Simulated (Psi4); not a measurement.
# [NH4]+ (ammonium), step by step, part 2 of 3

Psi4 1.11. The steps go on from the part before.

**4. Doublet [NH4]2+: a structure relaxation at UPBE0-D4/cc-pVDZ (density fitting) (run 3)**

calc.inp reads:

```
memory 1600 mb

molecule m {
  2 2
  N      0.00001701     0.00001701     0.00000000
  H      0.86102158    -0.85058274     1.52138638
  H     -1.84696351     0.41056568     0.44674259
  H      0.04545547    -1.20310737    -1.52640360
  H      0.94050157     1.64312820    -0.44173860
  units bohr
  symmetry c1
}

set basis cc-pVDZ
set reference uks

e, wfn = optimize('pbe0-d4', return_wfn=True)
```

Launch:

```
$ psi4 -i calc.inp -o calc.out -n 1
```

calc.out:

```text
Psi4 1.11 release

gradient() will perform analytic gradient computation.

   => Loading Basis Set <=

    Name: CC-PVDZ
    Role: ORBITAL
    Keyword: BASIS

   => PBE0-D4(BJ,EEQ)ATM: Empirical Dispersion <=

        a1 =       0.400856
        a2 =       5.029288
       alp =      16.000000
        s6 =       1.000000
        s8 =       1.200655
        s9 =       1.000000
        ga =       3.000000
        gc =       2.000000
        wf =       6.000000

         ---------------------------------------------------------
                                   SCF
                              UKS Reference
                        1 Threads,   1525 MiB Core
         ---------------------------------------------------------

  ==> Geometry <==

    Molecular point group: c1
    Full point group: C1

    Geometry (in Bohr), charge = 2, multiplicity = 2:

       Center              X                  Y                   Z               Mass
    ------------   -----------------  -----------------  -----------------  -----------------
         N            0.000002957917     0.000003591636     0.000000739340    14.003074004430
         H            0.861007527917    -0.850596158364     1.521387119340     1.007825032230
         H           -1.846977562083     0.410552261636     0.446743329340     1.007825032230
         H            0.045441417917    -1.203120788364    -1.526402860660     1.007825032230
         H            0.940487517917     1.643114781636    -0.441737860660     1.007825032230

  Running in c1 symmetry.

  Rotational constants: A =      5.92673  B =      5.92663  C =      5.92661 [cm^-1]
  Rotational constants: A = 177678.78305  B = 177675.85069  C = 177675.39005 [MHz]
  Nuclear repulsion =   16.292615472574294

  Charge       = 2
  Multiplicity = 2
  Electrons    = 9
  Nalpha       = 5
  Nbeta        = 4

  ==> Algorithm <==

  SCF Algorithm Type is DF.
  DIIS enabled.
  MOM disabled.
  Fractional occupation disabled.
  Guess Type is SAD.
  Energy threshold   = 1.00e-08
  Density threshold  = 1.00e-08
  Integral threshold = 1.00e-12

  ==> Primary Basis <==

  Basis Set: CC-PVDZ
    Blend: CC-PVDZ
    Number of shells: 18
    Number of basis functions: 34
    Number of Cartesian functions: 35
    Spherical Harmonics?: true
    Max angular momentum: 2

  ==> DFT Potential <==

   => LibXC <=

    Version 7.1.2

   => Composite Functional: PBE0-D4BJEEQATM <=

    PBE0-d4bjeeqatm Hyb-GGA Exchange-Correlation Functional

    Deriv               =              1
    GGA                 =           TRUE
    Meta                =          FALSE

    Exchange Hybrid     =           TRUE
    MP2 Hybrid          =          FALSE

   => Exchange Functionals <=

    0.7500   Perdew, Burke & Ernzerhof

   => Exact (HF) Exchange <=

    0.2500               HF

   => Correlation Functionals <=

    1.0000   Perdew, Burke & Ernzerhof

   => LibXC Density Thresholds  <==

    XC_HYB_GGA_XC_PBEH:  1.00E-15

   => Molecular Quadrature <=

    Radial Scheme          =       TREUTLER
    Pruning Scheme         =           NONE
    Nuclear Scheme         =       TREUTLER

    Blocking Scheme        =         OCTREE
    BS radius alpha        =              1
    Pruning alpha          =              1
    Radial Points          =             75
    Spherical Points       =            302
    Total Points           =         109478
    Total Blocks           =            892
    Max Points             =            256
    Max Functions          =             34
    Weights Tolerance      =       1.00E-15

   => Loading Basis Set <=

    Name: (CC-PVDZ AUX)
    Role: JKFIT
    Keyword: DF_BASIS_SCF

  ==> Integral Setup <==

  DFHelper Memory: AOs need 0.002 GiB; user supplied 1.009 GiB.
  SCF_SUBTYPE=INCORE selected. In-core MEM_DF algorithm will be used.
  Using in-core AOs.

  ==> MemDFJK: Density-Fitted J/K Matrices <==

    J tasked:                   Yes
    K tasked:                   Yes
    wK tasked:                   No
    Memory [MiB]:              1033
    Algorithm:                 Core
    Schwarz Cutoff:           1E-12
    Mask sparsity (%):       0.0000
    Fitting Condition:        1E-10

   => Auxiliary Basis Set <=

  Basis Set: (CC-PVDZ AUX)
    Blend: CC-PVDZ-JKFIT
    Number of shells: 60
    Number of basis functions: 162
    Number of Cartesian functions: 181
    Spherical Harmonics?: true
    Max angular momentum: 3

  Cached 100.0% of DFT collocation blocks in 0.108 [GiB].

  Minimum eigenvalue in the overlap matrix is 2.8010331925E-02.
  Reciprocal condition number of the overlap matrix is 5.6290873289E-03.
    Using symmetric orthogonalization.

  ==> Pre-Iterations <==

  SCF Guess: Superposition of Atomic Densities via on-the-fly atomic UHF (no occupation information).

   -------------------------
    Irrep   Nso     Nmo
   -------------------------
     A         34      34
   -------------------------
    Total      34      34
   -------------------------

  ==> Iterations <==

                           Total Energy        Delta E     RMS |[F,P]|

[... 5 lines left out ...]
   @DF-UKS iter   5:   -55.86059094212074   -2.31891e-05   5.69874e-05 DIIS
[... 12 lines left out ...]
   @DF-UKS iter  18:   -55.86038233690037   -1.47298e-09   2.86404e-06 DIIS
[... 20 lines left out ...]
   @S^2 Expected:                7.500000000E-01
[... 74 lines left out ...]
 Dipole X            :          0.0577147           -0.0000204            0.0576943
[... 258 lines left out ...]
   @DF-UKS iter   3:   -55.91114409333633   -6.69572e-03   1.08385e-04 DIIS/ADIIS
[... 20 lines left out ...]
   @S   Expected:                5.000000000E-01
[... 45 lines left out ...]
 Dipole Z            :         -0.1086031           -0.0749280           -0.1835311
[... 196 lines left out ...]
   @DF-UKS iter   5:   -55.92811235140025   -1.25928e-05   1.81338e-05 DIIS
[... 27 lines left out ...]
  @DF-UKS Final Energy:   -55.92811441760397
[... 128 lines left out ...]
	Measures of convergence in internal coordinates in au.
[... 106 lines left out ...]
   @DF-UKS iter   8:   -55.93555177325188   -1.17235e-09   1.24510e-07 DIIS
[... 30 lines left out ...]
    Two-Electron Energy =                  32.5362422519351924
[... 199 lines left out ...]
    Weights Tolerance      =       1.00E-15
[... 32 lines left out ...]
  Energy and wave function converged.
[... 30 lines left out ...]
    VV10 Nonlocal Energy =                  0.0000000000000000
[... 219 lines left out ...]
   @DF-UKS iter   1:   -55.93656318753536    9.82775e-03   1.01532e-04 DIIS/ADIIS
[... 20 lines left out ...]
   @S   Expected:                5.000000000E-01
[... 45 lines left out ...]
 Dipole Z            :         -0.0456690           -0.1100470           -0.1557159
[... 196 lines left out ...]
   @DF-UKS iter   5:   -55.93671369904994   -4.65320e-07   3.29177e-06 DIIS
[... 30 lines left out ...]
    Nuclear Repulsion Energy =             14.8234817984487695
[... 129 lines left out ...]
	   Step    Total Energy     Delta E     Max Force     RMS Force      Max Disp      RMS Disp
[... 102 lines left out ...]
   @DF-UKS iter   9:   -55.93678218672756   -1.42109e-12   4.49913e-09 DIIS
[... 30 lines left out ...]
    Empirical Dispersion Energy =          -0.0002027366634209
[... 219 lines left out ...]
   @DF-UKS iter   0:   -55.94608554895016   -5.59461e+01   6.03734e-04
[... 20 lines left out ...]
   @S^2 Observed:                7.527218836E-01
[... 45 lines left out ...]
 Dipole Y            :         -0.1644950           -0.6183904           -0.7828854
[... 202 lines left out ...]
   @DF-UKS iter   4:   -55.93691874972990   -3.78245e-07   5.81373e-06 DIIS
[... 27 lines left out ...]
  @DF-UKS Final Energy:   -55.93691887486077
[... 144 lines left out ...]
	Measures of convergence in internal coordinates in au.
[... 106 lines left out ...]
   @DF-UKS iter   8:   -55.95043228880851   -9.87654e-13   7.20877e-09 DIIS
[... 30 lines left out ...]
    Empirical Dispersion Energy =          -0.0002003999714001
[... 219 lines left out ...]
   @DF-UKS iter   0:   -55.93164547950769   -5.59316e+01   5.64196e-04
[... 20 lines left out ...]
   @S^2 Observed:                7.522815653E-01
[... 45 lines left out ...]
 Dipole Y            :         -0.0107786           -0.0058445           -0.0166232
[... 196 lines left out ...]
   @DF-UKS iter   4:   -55.95063549674839   -1.56549e-06   1.28823e-05 DIIS
[... 30 lines left out ...]
    Nuclear Repulsion Energy =             14.9384963428038695
[... 129 lines left out ...]
	   Step    Total Energy     Delta E     Max Force     RMS Force      Max Disp      RMS Disp
[... 102 lines left out ...]
  Energy and wave function converged.
[... 30 lines left out ...]
    VV10 Nonlocal Energy =                  0.0000000000000000
[... 219 lines left out ...]
   @DF-UKS iter   1:   -55.95065725941107   -9.63487e-03   1.22262e-04 DIIS/ADIIS
[... 20 lines left out ...]
   @S   Observed:                5.000000000E-01
[... 87 lines left out ...]
    Weights Tolerance      =       1.00E-15
[... 154 lines left out ...]
   @DF-UKS iter   6:   -55.95066765579683   -3.30402e-11   2.29910e-08 DIIS
[... 30 lines left out ...]
    DFT Exchange-Correlation Energy =      -5.7394831260258217
[... 218 lines left out ...]
                           Total Energy        Delta E     RMS |[F,P]|
[... 21 lines left out ...]
   @S   Observed:                5.000000000E-01
[... 30 lines left out ...]
    Final Occupation by Irrep:
              A
    DOCC [     4 ]
    SOCC [     1 ]
    NA   [     5 ]
    NB   [     4 ]

  @DF-UKS Final Energy:   -55.95066790261387

   => Energetics <=

    Nuclear Repulsion Energy =             14.9603022663433158
    One-Electron Energy =                 -97.9390259885367556
    Two-Electron Energy =                  32.7676858400848019
    DFT Exchange-Correlation Energy =      -5.7394296379172332
    Empirical Dispersion Energy =          -0.0002003825880047
    VV10 Nonlocal Energy =                  0.0000000000000000
    Total Energy =                        -55.9506679026138727

  UHF NO Occupations:
  HONO-2 :    3  A 1.9998958
  HONO-1 :    4  A 1.9990766
  HONO-0 :    5  A 1.0000000
  LUNO+0 :    6  A 0.0009234
  LUNO+1 :    7  A 0.0001042
  LUNO+2 :    8  A 0.0001041
  LUNO+3 :    9  A 0.0000001

Computation Completed

Properties will be evaluated at   0.000000,   0.000000,   0.000000 [a0]

Properties computed using the SCF density matrix

 Multipole Moments:

 ------------------------------------------------------------------------------------
     Multipole            Electronic (a.u.)      Nuclear  (a.u.)        Total (a.u.)
 ------------------------------------------------------------------------------------

 L = 1.  Multiply by 2.5417464519 to convert [e a0] to [Debye]
 Dipole X            :          0.0001613            0.0006970            0.0008584
 Dipole Y            :         -0.0002444           -0.0004911           -0.0007356
 Dipole Z            :         -0.0001317           -0.0002577           -0.0003894
 Magnitude           :                                                    0.0011956

 ------------------------------------------------------------------------------------

	total time  =          2 seconds =       0.03 minutes

         ------------------------------------------------------------
                                   SCF GRAD
         ------------------------------------------------------------

  ==> Geometry <==

    Molecular point group: c1
    Full point group: C1

    Geometry (in Bohr), charge = 2, multiplicity = 2:

       Center              X                  Y                   Z               Mass
    ------------   -----------------  -----------------  -----------------  -----------------
         N           -0.000101098446     0.000071237047     0.000037377467    14.003074004430
         H            0.238740491052    -1.489747018288     1.494371410646     1.007825032230
         H           -1.790819746572     0.777851900385     0.834373693765     1.007825032230
         H            0.930368519561    -1.151744425447    -1.522457483063     1.007825032230
         H            0.623115433184     1.862649750872    -0.806806956968     1.007825032230

  Nuclear repulsion =   14.960302266343316

   => Molecular Quadrature <=

    Radial Scheme          =       TREUTLER
    Pruning Scheme         =           NONE
    Nuclear Scheme         =       TREUTLER

    Blocking Scheme        =         OCTREE
    BS radius alpha        =              1
    Pruning alpha          =              1
    Radial Points          =             75
    Spherical Points       =            302
    Total Points           =         109821
    Total Blocks           =            880
    Max Points             =            255
    Max Functions          =             34
    Weights Tolerance      =       1.00E-15

  -Total Gradient:
     Atom            X                  Y                   Z
    ------   -----------------  -----------------  -----------------
       1       -0.000074635945     0.000073567339     0.000023366040
       2        0.000003015321    -0.000004744168     0.000004780553
       3        0.000054311185    -0.000021785632    -0.000018137435
       4        0.000021018052    -0.000010044531    -0.000019333793
       5       -0.000003704481    -0.000036991632     0.000009323315

	total time  =          0 seconds =       0.00 minutes

    			-----------------------------------------

    			 OPTKING 3.0: for geometry optimizations

    			        with contributions from

    			-----------------------------------------

	                            ===> Fragment 1 <==

	 Z (Atomic Numbers)          Masses                          Geom
	       7.000000            14.003074         -0.00010110  0.00007124  0.00003738
	       1.000000             1.007825          0.23874049 -1.48974702  1.49437141
	       1.000000             1.007825         -1.79081975  0.77785190  0.83437369
	       1.000000             1.007825          0.93036852 -1.15174443 -1.52245748
	       1.000000             1.007825          0.62311543  1.86264975 -0.80680696

	 - Coordinate -           - BOHR/RAD -       - ANG/DEG -
	 R(1,2)           =         2.123591           1.123756
	 R(1,3)           =         2.123142           1.123519
	 R(1,4)           =         2.123781           1.123856
[... 18 lines of this table left out ...]
	 O(5,1,3,4)       =        -1.292954         -74.080807

	        --- Internal Coordinate Step in ANG or DEG, aJ/ANG or AJ/DEG ---
	-------------------------------------------------------------------------------
	           Coordinate      Previous         Force          Change          New
	           ----------      --------        ------          ------        ------
	               R(1,2)       1.12376       -0.00006       -0.00003       1.12373
	               R(1,3)       1.12352        0.00050        0.00012       1.12363
	               R(1,4)       1.12386       -0.00023       -0.00008       1.12377
[... 18 lines of this table left out ...]
	           O(5,1,3,4)     -74.08081        0.00000       -0.01073     -74.09154
	-------------------------------------------------------------------------------

	                                 ==> Convergence Check <==

	Measures of convergence in internal coordinates in au.

	Criteria marked as inactive (o), active & met (*), and active & unmet ( ).

	----------------------------------------------------------------------------------------------
	   Step    Total Energy     Delta E     Max Force     RMS Force      Max Disp      RMS Disp
	----------------------------------------------------------------------------------------------
	  Convergence Criteria     1.00e-06 *    3.00e-04 *             o    1.20e-03 *             o
	----------------------------------------------------------------------------------------------
	    32     -55.95066790   -2.47e-07 *    6.09e-05 *    1.66e-05 o    1.03e-03 *    3.40e-04 o  ~
	----------------------------------------------------------------------------------------------

Next Geometry in Ang
	Fragment 1 (Ang)

	    N   0.0000635408  -0.0000665513  -0.0000377541
	    H   0.1262777555  -0.7882962540   0.7908666392
	    H  -0.9476179259   0.4116311765   0.4415047871
	    H   0.4923039606  -0.6095294779  -0.8057162410
	    H   0.3296625037   0.9857750280  -0.4268724725

    Final optimized geometry and variables:
    Molecular point group: c1
    Full point group: C1

    Geometry (in Bohr), charge = 2, multiplicity = 2:

    N           -0.000101098446     0.000071237047     0.000037377467
    H            0.238740491052    -1.489747018288     1.494371410646
    H           -1.790819746572     0.777851900385     0.834373693765
    H            0.930368519561    -1.151744425447    -1.522457483063
    H            0.623115433184     1.862649750872    -0.806806956968

    Psi4 run time: 0:01:16.68

[set-up sections that repeat, and orbital energies of the middle runs, are left out above]
```

Standard output:

```text
Optimizer: Optimization complete!
```

Run time: 78 s. Hardware: 1 thread of Intel Xeon 6975P-C (Granite Rapids), shared host; peak memory 0.4 GiB.

Steps, from the record of the run:

```tsv
step	energy from the first frame kept (eV)	largest force (eV/Å)
0	0.0000	9.7784
2	-1.8431	2.3856
4	-2.0685	0.5140
6	-2.0771	0.2598
8	-2.0815	0.2130
10	-2.0829	0.0345
12	-2.0831	0.0138
14	-2.2181	1.4835
16	-1.9381	4.2819
18	-2.3665	0.7295
20	-2.2183	2.1420
22	-2.4320	0.3976
24	-2.4378	0.3313
26	-2.4535	0.2387
28	-2.4560	0.1037
30	-2.4568	0.0102
31	-2.4568	0.0055
```

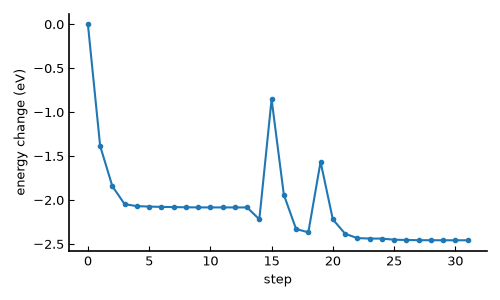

Energy along the run.

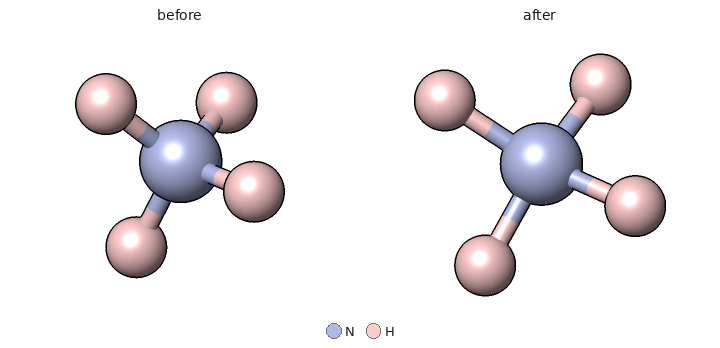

Before and after, at one scale.

After the run. Bond lengths: N1–H2 1.124 Å, N1–H3 1.124 Å, N1–H4 1.124 Å, N1–H5 1.124 Å. Angles: H2–N1–H3 94.3°, H2–N1–H4 94.3°, H2–N1–H5 148.2°, H3–N1–H4 148.2°, H3–N1–H5 94.3°, H4–N1–H5 94.3°.

(Continued in part 3 of 3.)
